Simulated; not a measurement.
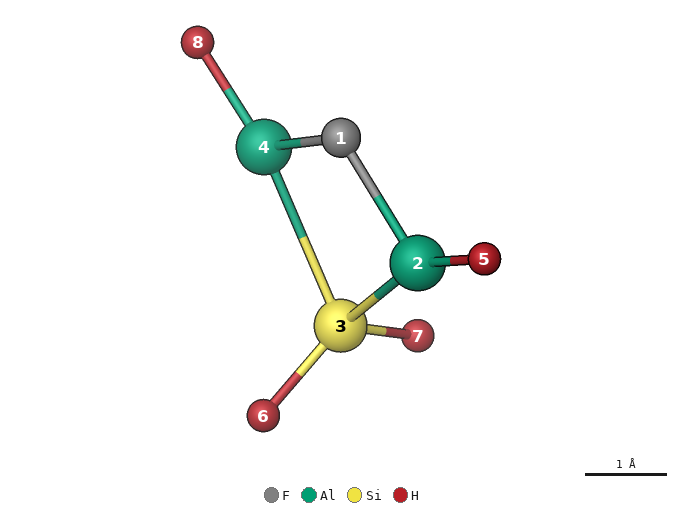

Charge +1, singlet. Computed geometry: PBE0-D4/def2-TZVP optimisation. No frequency run is at hand to confirm it as a minimum.

Estimate the angles Al2–F1–Al4, Al2–Si3–Al4, Al2–Si3–H6, H6–Si3–H7, F1–Al2–Si3, F1–Al2–H5, Si3–Al2–H5.

| angle | degrees |
| --- | --- |
| Al2–F1–Al4 | 108.9 |
| Al2–Si3–Al4 | 75.8 |
| Al2–Si3–H6 | 115.2 |
| H6–Si3–H7 | 114.8 |
| F1–Al2–Si3 | 87.7 |
| F1–Al2–H5 | 110.7 |
| Si3–Al2–H5 | 161.7 |

Cost: the PBE0-D4/def2-TZVP run behind this (8 atoms in its input) took 1.8 min (wall time) on 2 threads of Intel Xeon 6975P-C. The host was shared, and the program was a development build.
